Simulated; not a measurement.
# Re2P: candidate structures, part 3 of 4

Which of 2 starting structures gives the lowest energy for Re2P? Each is relaxed alike.

DFT PBE, scalar-relativistic, plane waves, PAW.

## (7) Rough relaxation on the coarse mesh (candidate B)

File input.yaml:

```yaml
crystal:
  lattice:
    - [0.0, 3.4506635171, 3.4506635171]
    - [3.4506635171, 0.0, 3.4506635171]
    - [3.4506635171, 3.4506635171, 0.0]
  atoms:
    - { symbol: Re, position: [0.625, 0.625, 0.625] }
    - { symbol: Re, position: [0.125, 0.625, 0.625] }
    - { symbol: Re, position: [0.625, 0.625, 0.125] }
    - { symbol: Re, position: [0.625, 0.125, 0.625] }
    - { symbol: P, position: [0.0, 0.0, 0.0] }
    - { symbol: P, position: [0.25, 0.25, 0.25] }
basis:
  ecutwfc: 420
kpoints:
  mp_grid: { grid: [4, 4, 4] }
hamiltonian:
  xc: pbe
scf:
  occupations: { method: gaussian, width: 0.1 }
  lower_state_search: "off"
output:
  forces: true
  stress: true
  eigenvalues: true
relax:
  adjacent_minimum: "off"
  f_tol: 0.04
  max_steps: 70
  cell: { stress_tol: 0.4 }
```

The run is started by

```console
$ dft run input.yaml --threads 1 --pin off --max-ram 2560MiB --backend cpu --events-out ev --progress --plain --runs-dir out
```

The log of the run:

```text
Warning: RAYON_NUM_THREADS=1 ignored (pool sized by the plan → 1); use --threads N
Engine: dft, aarch64-unknown-linux-gnu
Pseudopotentials: kind: paw
Pseudopotential: Re, paw, valence charge 15, recommended cutoff 420 eV (normal), Re.paw
Pseudopotential: P, paw, valence charge 5, recommended cutoff 420 eV (normal), P.paw
Functional definition: PBE
  parameter kappa = 0.804
  parameter beta = 0.06672455060314922
  exchange = pbe_x(kappa = kappa, mu = beta*pi^2/3)
  correlation = pbe_c(beta = beta)
Crystal: 6 atoms, lattice volume = 82.175 Å³
Basis set: ecut = 420 eV, 1639 PW (Γ), exchange–correlation on 72×72×72 points (8 copies of the dense FFT grid, shifted against one another)
Bands: 42, of which v1, the nominal top of the filled ones, is band 35 counted from 1 (34 counted from 0)
Symmetry: 48 space group operations
Space group: Fd-3m (ITA 227), of the structure as read, at distance tolerance 4.3e-5 Å
k-points: 8 of 64
Non-local potential: Re, projectors of the file, l = 0: 3, l = 1: 2, l = 2: 2, l = 3: 1
Non-local potential: P, projectors of the file, l = 0: 2, l = 1: 2, l = 2: 2
PAW form: soft (Blöchl's): semilocal exchange-correlation on the pseudo side does not see the compensation charge
PAW one-centre angular grid: Re, 590 points (default); XC on 64 Gauss nodes
PAW one-centre angular grid: P, 110 points (default); XC on 64 Gauss nodes
Initial density: superposition of atomic densities (neutral atoms: chi_scale 0, normalization atom), corrected by the library's trained network
Initial wavefunctions: pseudopotential atomic-orbital guess
Functional: x = pbe(κ = 0.804, μ = 0.2195149727645171), c = pbe(β = 0.06672455060314922)
SCF iter   1: F=—  HF=-44975.239875 eV  |F-HF|=—  |Δ(HF+E_count)|=         —  Δρ=1.05e-2  dr2=2.00e-1  ethr=1.77e-3  ⟨swp⟩=6.1  Hψ=1240  notcnv=0
preconditioner: auto → Resta (q_TF=auto, 2.656 Å⁻¹)  ε∞=15.6  [insulator: Δε(μ)=0.139 eV  Ē_g=6.600 eV  σ=0.100 eV  W_gap=0.66  n_scr=26 (ndim 8)  ℏωp=25.3 eV  f_vac=0.000  D(μ)=5.10/eV (n_scr^D=58)  ε∞_Penn≈15.6]
SCF iter   2: F=—  HF=-44975.207555 eV  |F-HF|=—  |Δ(HF+E_count)|=   3.23e-2  Δρ=5.00e-3  dr2=4.66e-2  ethr=2.85e-4  ⟨swp⟩=1.0  Hψ=400  notcnv=0
SCF iter   3: F=—  HF=-44975.197987 eV  |F-HF|=—  |Δ(HF+E_count)|=   9.57e-3  Δρ=6.80e-4  dr2=3.36e-4  ethr=6.66e-5  ⟨swp⟩=2.0  Hψ=448  notcnv=0
SCF iter   4: F=—  HF=-44975.197870 eV  |F-HF|=—  |Δ(HF+E_count)|=   1.17e-4  Δρ=8.77e-5  dr2=6.69e-6  ethr=4.80e-7  ⟨swp⟩=2.1  Hψ=564  notcnv=0
SCF iter   5: F=—  HF=-44975.197872 eV  |F-HF|=—  |Δ(HF+E_count)|=   1.93e-6  Δρ=1.93e-5  dr2=2.11e-7  ethr=9.56e-9  ⟨swp⟩=2.0  Hψ=471  notcnv=0  defer=1
SCF iter   6: F=-44975.197872 eV  HF=-44975.197872 eV  |F-HF|=2.02e-9  |Δ(HF+E_count)|=   1.70e-8  Δρ=2.58e-6  dr2=4.34e-9  ethr=1.43e-10  ⟨swp⟩=8.4  Hψ=1365  notcnv=0
SCF 1 converged in 6 iterations: F = -44975.197872 eV  dr2 = 4.34e-9
relax step   1: F+E_penalty+E_count = -44975.19787184 eV  Δ(F+E_penalty+E_count) = +0.000e0 eV  max|allowed force component| = 1.465e-17 eV/Å  Δτ_max = 0.0000 Å  P = +52.802 GPa  Ω = 82.175 Å³  (6 SCF iters, dr2 threshold 1.00e-7 eV, accepted)
Crystal: 6 atoms, lattice volume = 94.788 Å³
Basis set: ecut = 420 eV, 1837 PW (Γ), exchange–correlation on 72×72×72 points (8 copies of the dense FFT grid, shifted against one another)
Initial density: handed on by an earlier stage of this run
Initial wavefunctions: those handed on with the density
iter 1 solved again at ethr=8.85e-4 eV; its pass at ethr=3.10e-3 eV (dr2=6.19e-1 eV) is discarded
SCF iter   1: F=—  HF=-44977.476835 eV  |F-HF|=—  |Δ(HF+E_count)|=         —  Δρ=1.42e-2  dr2=6.15e-1  ethr=8.85e-4  ⟨swp⟩=1.0  Hψ=1501  notcnv=0
preconditioner: auto → Kerker (q_TF=auto, 2.594 Å⁻¹)  [metal: Δε(μ)=0.058 eV  Ē_g=5.775 eV  σ=0.100 eV  W_gap=0.30  n_scr=26 (ndim 8)  ℏωp=23.5 eV  f_vac=0.000  D(μ)=5.07/eV (n_scr^D=58)]
SCF iter   2: F=—  HF=-44977.398763 eV  |F-HF|=—  |Δ(HF+E_count)|=   7.81e-2  Δρ=8.00e-3  dr2=2.07e-1  ethr=8.79e-4  ⟨swp⟩=1.0  Hψ=336  notcnv=0
SCF iter   3: F=—  HF=-44977.356115 eV  |F-HF|=—  |Δ(HF+E_count)|=   4.26e-2  Δρ=1.18e-3  dr2=1.93e-3  ethr=2.96e-4  ⟨swp⟩=2.1  Hψ=533  notcnv=0
SCF iter   4: F=—  HF=-44977.355680 eV  |F-HF|=—  |Δ(HF+E_count)|=   4.35e-4  Δρ=2.24e-4  dr2=4.12e-5  ethr=2.75e-6  ⟨swp⟩=2.0  Hψ=511  notcnv=0
SCF iter   5: F=—  HF=-44977.355677 eV  |F-HF|=—  |Δ(HF+E_count)|=   2.50e-6  Δρ=5.65e-5  dr2=3.06e-6  ethr=5.89e-8  ⟨swp⟩=2.0  Hψ=392  notcnv=0
SCF iter   6: F=-44977.355677 eV  HF=-44977.355677 eV  |F-HF|=1.96e-9  |Δ(HF+E_count)|=   2.23e-7  Δρ=8.09e-6  dr2=3.34e-8  ethr=8.57e-10  ⟨swp⟩=6.8  Hψ=1318  notcnv=0
SCF 2 converged in 6 iterations: F = -44977.355677 eV  dr2 = 3.34e-8
relax step   2: F+E_penalty+E_count = -44977.35567694 eV  Δ(F+E_penalty+E_count) = -2.158e0 eV  max|allowed force component| = 1.372e-16 eV/Å  Δτ_max = 0.0000 Å  P = +7.234 GPa  Ω = 94.788 Å³  energy of the carried Pulay correction = -1.018e-2 eV  (6 SCF iters, dr2 threshold 6.00e-7 eV, accepted)
Crystal: 6 atoms, lattice volume = 97.153 Å³
Basis set: ecut = 420 eV, 1917 PW (Γ), exchange–correlation on 72×72×72 points (8 copies of the dense FFT grid, shifted against one another)
iter 1 solved again at ethr=1.77e-5 eV; its pass at ethr=3.10e-3 eV (dr2=1.24e-2 eV) is discarded
SCF iter   1: F=—  HF=-44977.419546 eV  |F-HF|=—  |Δ(HF+E_count)|=         —  Δρ=1.90e-3  dr2=1.16e-2  ethr=1.77e-5  ⟨swp⟩=1.0  Hψ=1450  notcnv=0
preconditioner: auto → Kerker (q_TF=auto, 2.583 Å⁻¹)  [metal: Δε(μ)=0.090 eV  Ē_g=5.600 eV  σ=0.100 eV  W_gap=0.45  n_scr=26 (ndim 8)  ℏωp=23.2 eV  f_vac=0.000  D(μ)=4.70/eV (n_scr^D=50)]
SCF iter   2: F=—  HF=-44977.418091 eV  |F-HF|=—  |Δ(HF+E_count)|=   1.45e-3  Δρ=1.11e-3  dr2=4.05e-3  ethr=1.65e-5  ⟨swp⟩=1.0  Hψ=336  notcnv=0
SCF iter   3: F=—  HF=-44977.417248 eV  |F-HF|=—  |Δ(HF+E_count)|=   8.44e-4  Δρ=1.71e-4  dr2=3.07e-5  ethr=5.78e-6  ⟨swp⟩=2.0  Hψ=440  notcnv=0
SCF iter   4: F=—  HF=-44977.417221 eV  |F-HF|=—  |Δ(HF+E_count)|=   2.71e-5  Δρ=3.29e-5  dr2=1.21e-6  ethr=4.39e-8  ⟨swp⟩=2.0  Hψ=488  notcnv=0
iter 5 did not close the SCF: its close was put off for the readings that it lacked (scf_convergence_deferred on its scf_iter line)
SCF iter   5: F=-44977.417221 eV  HF=-44977.417221 eV  |F-HF|=1.27e-8  |Δ(HF+E_count)|=   7.59e-8  Δρ=7.65e-6  dr2=5.69e-8  ethr=1.72e-9  ⟨swp⟩=2.0  Hψ=420  notcnv=0
SCF iter   6: F=-44977.417221 eV  HF=-44977.417221 eV  |F-HF|=7.28e-12  |Δ(HF+E_count)|=   3.46e-9  Δρ=1.09e-6  dr2=6.78e-10  ethr=8.13e-11  ⟨swp⟩=1.6  Hψ=873  notcnv=0
SCF 3 converged in 6 iterations: F = -44977.417221 eV  dr2 = 6.78e-10
relax step   3: F+E_penalty+E_count = -44977.41722055 eV  Δ(F+E_penalty+E_count) = -6.154e-2 eV  max|allowed force component| = 9.869e-17 eV/Å  Δτ_max = 0.0000 Å  P = +1.450 GPa  Ω = 97.153 Å³  energy of the carried Pulay correction = -1.193e-2 eV  (6 SCF iters, dr2 threshold 6.00e-7 eV, accepted)
Crystal: 6 atoms, lattice volume = 97.803 Å³
iter 1 solved again at ethr=1.20e-6 eV; its pass at ethr=3.10e-3 eV (dr2=8.42e-4 eV) is discarded
SCF iter   1: F=—  HF=-44977.419789 eV  |F-HF|=—  |Δ(HF+E_count)|=         —  Δρ=4.93e-4  dr2=8.06e-4  ethr=1.20e-6  ⟨swp⟩=2.0  Hψ=1406  notcnv=0
preconditioner: auto → Resta (q_TF=auto, 2.580 Å⁻¹)  ε∞=18.3  [insulator: Δε(μ)=0.106 eV  Ē_g=5.559 eV  σ=0.100 eV  W_gap=0.51  n_scr=26 (ndim 8)  ℏωp=23.1 eV  f_vac=0.000  D(μ)=4.55/eV (n_scr^D=50)  ε∞_Penn≈18.3]
SCF iter   2: F=—  HF=-44977.419680 eV  |F-HF|=—  |Δ(HF+E_count)|=   1.09e-4  Δρ=2.68e-4  dr2=2.35e-4  ethr=1.15e-6  ⟨swp⟩=1.0  Hψ=336  notcnv=0
SCF iter   3: F=—  HF=-44977.419611 eV  |F-HF|=—  |Δ(HF+E_count)|=   6.94e-5  Δρ=4.09e-5  dr2=2.12e-6  ethr=3.36e-7  ⟨swp⟩=2.0  Hψ=433  notcnv=0
iter 4 did not close the SCF: its close was put off for the readings that it lacked (scf_convergence_deferred on its scf_iter line)
SCF iter   4: F=-44977.419610 eV  HF=-44977.419610 eV  |F-HF|=1.09e-8  |Δ(HF+E_count)|=   4.60e-7  Δρ=8.31e-6  dr2=6.32e-8  ethr=3.03e-9  ⟨swp⟩=2.0  Hψ=468  notcnv=0
iter 5 did not close the SCF: its close was put off for the readings that it lacked (scf_convergence_deferred on its scf_iter line)
SCF iter   5: F=-44977.419610 eV  HF=-44977.419610 eV  |F-HF|=1.46e-10  |Δ(HF+E_count)|=   2.96e-9  Δρ=1.65e-6  dr2=2.53e-9  ethr=9.02e-11  ⟨swp⟩=2.1  Hψ=466  notcnv=0
SCF iter   6: F=-44977.419610 eV  HF=-44977.419610 eV  |F-HF|=7.28e-12  |Δ(HF+E_count)|=  3.64e-11  Δρ=2.39e-7  dr2=4.19e-11  ethr=3.61e-12  ⟨swp⟩=1.0  Hψ=830  notcnv=0
SCF 4 converged in 6 iterations: F = -44977.419610 eV  dr2 = 4.19e-11
relax step   4: F+E_penalty+E_count = -44977.41961025 eV  Δ(F+E_penalty+E_count) = -2.390e-3 eV  max|allowed force component| = 9.560e-17 eV/Å  Δτ_max = 0.0000 Å  P = -0.031 GPa  Ω = 97.803 Å³  energy of the carried Pulay correction = -1.241e-2 eV  (6 SCF iters, dr2 threshold 6.00e-7 eV, accepted)
Initial wavefunctions: pseudopotential atomic-orbital guess (no wavefunctions were taken with the density)
iter 1 solved again at ethr=6.69e-8 eV; its pass at ethr=3.10e-3 eV (dr2=4.68e-5 eV) is discarded
SCF iter   1: F=—  HF=-44977.436704 eV  |F-HF|=—  |Δ(HF+E_count)|=         —  Δρ=4.46e-4  dr2=2.34e-5  ethr=6.69e-8  ⟨swp⟩=3.5  Hψ=2108  notcnv=0
preconditioner: auto → Resta (q_TF=auto, 2.580 Å⁻¹)  ε∞=18.3  [insulator: Δε(μ)=0.107 eV  Ē_g=5.557 eV  σ=0.100 eV  W_gap=0.52  n_scr=26 (ndim 8)  ℏωp=23.1 eV  f_vac=0.000  D(μ)=4.56/eV (n_scr^D=50)  ε∞_Penn≈18.3]
SCF iter   2: F=—  HF=-44977.436711 eV  |F-HF|=—  |Δ(HF+E_count)|=   6.89e-6  Δρ=2.33e-4  dr2=6.10e-6  ethr=3.35e-8  ⟨swp⟩=2.0  Hψ=574  notcnv=0
SCF iter   3: F=—  HF=-44977.436727 eV  |F-HF|=—  |Δ(HF+E_count)|=   1.58e-5  Δρ=1.28e-5  dr2=3.95e-8  ethr=8.72e-9  ⟨swp⟩=2.0  Hψ=612  notcnv=0
iter 4 did not close the SCF: its close was put off for the readings that it lacked (scf_convergence_deferred on its scf_iter line)
SCF iter   4: F=-44977.436727 eV  HF=-44977.436727 eV  |F-HF|=1.82e-10  |Δ(HF+E_count)|=   2.61e-8  Δρ=1.31e-6  dr2=1.01e-9  ethr=5.64e-11  ⟨swp⟩=2.1  Hψ=488  notcnv=0
iter 5 did not close the SCF: its close was put off for the readings that it lacked (scf_convergence_deferred on its scf_iter line)
SCF iter   5: F=-44977.436727 eV  HF=-44977.436727 eV  |F-HF|=0.00e0  |Δ(HF+E_count)|=  1.46e-11  Δρ=1.84e-7  dr2=4.23e-11  ethr=1.44e-12  ⟨swp⟩=2.1  Hψ=607  notcnv=0
SCF iter   6: F=-44977.436727 eV  HF=-44977.436727 eV  |F-HF|=2.18e-11  |Δ(HF+E_count)|=  1.46e-11  Δρ=3.25e-8  dr2=8.06e-13  ethr=1.00e-12  ⟨swp⟩=1.4  Hψ=709  notcnv=0
SCF 5 converged in 6 iterations: F = -44977.436727 eV  dr2 = 8.06e-13
relax step   5: F+E_penalty+E_count = -44977.43672661 eV  Δ(F+E_penalty+E_count) = -1.712e-2 eV  max|allowed force component| = 8.943e-17 eV/Å  Δτ_max = 0.0000 Å  P = +0.126 GPa  Ω = 97.803 Å³  stress off target by 1.26e-1 GPa  SCF on the basis re-selected at this cell (its energy is not comparable with the rows above)  (6 SCF iters)
basis re-selected at this cell: Δ(F+E_penalty+E_count) = -1.712e-2 eV, ΔP = +0.157 GPa vs the last step (what re-selecting the basis moved, of the pressure what is left beyond the Pulay correction that the steps carried, after the strain that the cell walked since its last selection, with what the two solves' SCF thresholds leave and, on support functions, any second-order correction that the steps lacked; it is no measure of the basis error at this ecutwfc). This SCF's stress stands 1.26e-1 GPa from its target on what of the cell is left free (relax.cell.stress_tol is 4.00e-1 GPa) and its largest allowed force component is 8.94e-17 eV/Å (relax.f_tol is 4.00e-2 eV/Å): within both
SCF converged after 6 iterations
Free energy (F): -44977.436727 eV
Harris-Foulkes:  -44977.436727 eV  (|F-HF|=2.18e-11)
Internal energy: -44977.413951 eV  (E = F + TS)
E sigma→0 (E₀):  -44977.425339 eV
Entropy (-TS):   -0.022776 eV (-3.796 meV/atom)
Fermi energy:    17.952134 eV
--- Per-component energies (eV) ---
  E_band       = -569.133027
  E_kinetic    = 2296.287644
  E_local      = -5132.522964  (includes V_loc(G=0)·N_el)
  E_nonlocal   = 268.840902
  E_hartree    = 1959.472312
  E_xc         = -1732.255896
  E_vxc        = -1329.639597  (∫ρ·V_xc dr)
  E_paw        = -35776.569284  (= ΣΔE_a)
  E_vpaw       = -591.043313  (= ΣTr[D̂ρ^β])
  E_aug_tail   = -0.000279  (compensation charges beyond the density's cutoff)
  E_ewald      = -6860.666385
  E_smearing   = -0.022776  (= −TS)
  E_closure    = 0.000000  (closes the sum)
  Σ components = -44977.436727   (vs F -44977.436727, Δ=0.00e0)
--- Forces (eV/Å), atoms counted from 1 ---
  atom   1  Re     0.00000000    -0.00000000     0.00000000
  atom   2  Re    -0.00000000     0.00000000     0.00000000
  atom   3  Re    -0.00000000     0.00000000     0.00000000
  atom   4  Re    -0.00000000     0.00000000    -0.00000000
  atom   5  P      0.00000000     0.00000000    -0.00000000
  atom   6  P     -0.00000000    -0.00000000     0.00000000
  max |Σ_I F_I| component: 4.63e-17 eV/Å
--- Stress (GPa, compression-positive) ---
        0.125888       0.000000       0.000000
        0.000000       0.125888      -0.000000
        0.000000       0.000000       0.125888
  P = ⅓ Tr σ = 0.1259 GPa (1.259 kbar)
--- Band table (eV; the first three rows and the last of 8) ---
  k-point 0: bands = ["-62.5216", "-62.3497", "-62.3497", "-62.3497", "-25.6476", "-24.7923", "-24.7923", "-24.7923", "-24.5278", "-24.5278", "-23.9050", "-23.9050", "-23.9050", "-23.7421", "-23.7421", "-23.7421", "4.9214", "8.9925", "9.1745", "11.4811", "11.4811", "11.4811", "12.2005", "12.2005", "12.2005", "13.7594", "13.7594", "15.3406", "15.3406", "15.3406", "16.8246", "18.7678", "18.7678", "18.7678", "18.8941", "18.8941", "18.8941", "19.1593", "19.1593", "19.7604", "19.7604", "19.7604"]
  k-point 1: bands = ["-62.5037", "-62.3679", "-62.3497", "-62.3497", "-25.5002", "-24.7416", "-24.7293", "-24.7293", "-24.4809", "-24.4809", "-24.0042", "-24.0042", "-23.9757", "-23.9049", "-23.7640", "-23.7640", "5.3958", "8.1104", "9.6645", "11.9056", "11.9200", "11.9200", "12.5356", "12.5356", "12.9155", "13.9384", "13.9384", "14.3136", "15.2167", "15.2167", "17.3030", "17.3030", "17.3861", "18.2181", "18.7939", "18.8224", "18.8224", "18.9014", "18.9014", "19.1923", "19.6418", "19.6418"]
  k-point 2: bands = ["-62.4790", "-62.3930", "-62.3497", "-62.3497", "-25.3315", "-24.6788", "-24.6788", "-24.4856", "-24.4356", "-24.2887", "-24.2887", "-24.2477", "-24.2477", "-23.9048", "-23.7744", "-23.7744", "6.2111", "7.2133", "9.8067", "11.9629", "12.7263", "12.7263", "12.7353", "12.7353", "13.8335", "13.8335", "14.3217", "14.9979", "15.8195", "15.8195", "15.8918", "15.8947", "15.8947", "17.0457", "18.1997", "18.5019", "18.5019", "18.5853", "18.5853", "18.6978", "18.9698", "18.9698"]
  k-point 7: bands = ["-62.4361", "-62.4361", "-62.3497", "-62.3497", "-24.9651", "-24.9651", "-24.5517", "-24.5517", "-24.3307", "-24.3307", "-24.3037", "-24.3037", "-24.0390", "-24.0390", "-23.8975", "-23.8975", "6.8602", "6.8602", "10.8927", "10.8927", "12.8770", "12.8770", "13.1571", "13.1571", "13.7692", "13.7692", "14.3912", "14.3912", "15.2557", "15.2557", "16.5004", "16.5004", "16.9265", "16.9265", "17.2713", "17.2713", "17.5885", "17.5885", "19.7883", "19.7883", "20.0043", "20.0043"]
--- Relaxed structure (4 steps of the walk, 4 accepted, 1 SCFs on fresh bases) ---
  F+E_penalty+E_count = -44977.43672661 eV   max|allowed force component| = 8.943e-17 eV/Å   (the final SCF, on the basis selected at the relaxed cell)
  cell:  # Å, volume = 97.8025 Å³
    - [-4.967988923558183e-34, 3.6568461152663407, 3.6568461152663407]
    - [3.6568461152663407, 1.0445513858920942e-33, 3.6568461152663407]
    - [3.6568461152663407, 3.6568461152663407, -3.1846075205597437e-34]
  atoms:
    - { symbol: Re, position: [0.625, 0.625, 0.625] }
    - { symbol: Re, position: [0.1250000000000001, 0.625, 0.625] }
    - { symbol: Re, position: [0.625, 0.625, 0.1250000000000001] }
    - { symbol: Re, position: [0.625, 0.1250000000000001, 0.625] }
    - { symbol: P, position: [-2.8202200357028207e-34, 7.862798653052926e-34, 2.7388256075980157e-34] }
    - { symbol: P, position: [0.25000000000000006, 0.25000000000000006, 0.25000000000000006] }
```

Run time: 12 s. Hardware: 1 thread of Arm Neoverse V1, shared host; peak memory 0.35 GiB.

Relaxation path:

| step | E - E(step 1) (eV/cell) | largest force component (eV/Å) | pressure (GPa) | volume (Å³) |
| --- | --- | --- | --- | --- |
| 1 | 0.0000 | 0.0000 | 52.80 | 82.17 |
| 2 | -2.1578 | 0.0000 | 7.23 | 94.79 |
| 3 | -2.2193 | 0.0000 | 1.45 | 97.15 |
| 4 | -2.2217 | 0.0000 | -0.03 | 97.80 |
| 5 | -2.2389 | 0.0000 | 0.13 | 97.80 |

Step 1 is the start. Step 5 repeats the geometry before it on a plane-wave basis chosen anew for that cell, so its energy need not be comparable with the rows above.

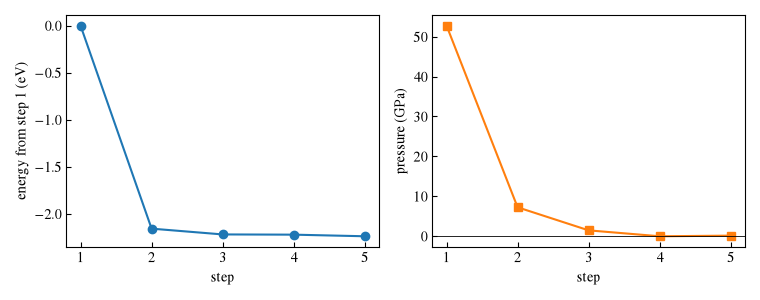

Energy and pressure along the relaxation.

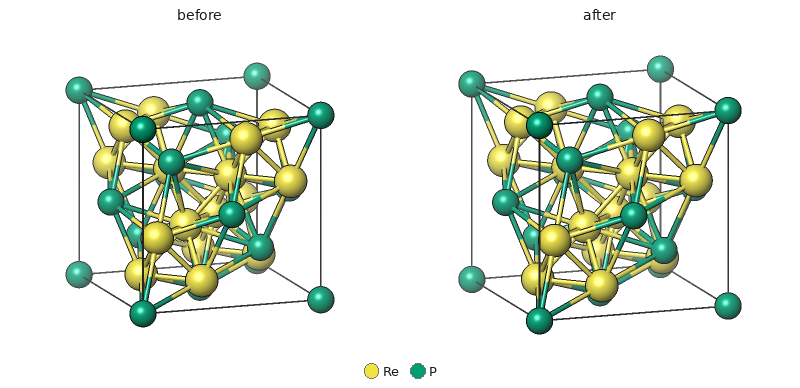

Before and after, at one scale.

Lengths and angles in the start's conventional setting:

|  | before | after | change |
| --- | --- | --- | --- |
| a (Å) | 6.901 | 7.314 | +6.0 % |
| b (Å) | 6.901 | 7.314 | +6.0 % |
| c (Å) | 6.901 | 7.314 | +6.0 % |
| volume (Å³/atom) | 13.70 | 16.30 | +19.0 % |
| shortest distance (Å) | 2.440 | 2.586 | +6.0 % |
| space group (0.01 Å) | Fd-3m | Fd-3m | same |

The run keeps the 48 symmetry operations of the start, so it could not have lowered the symmetry.

(Part 3 of 4 ends here.)
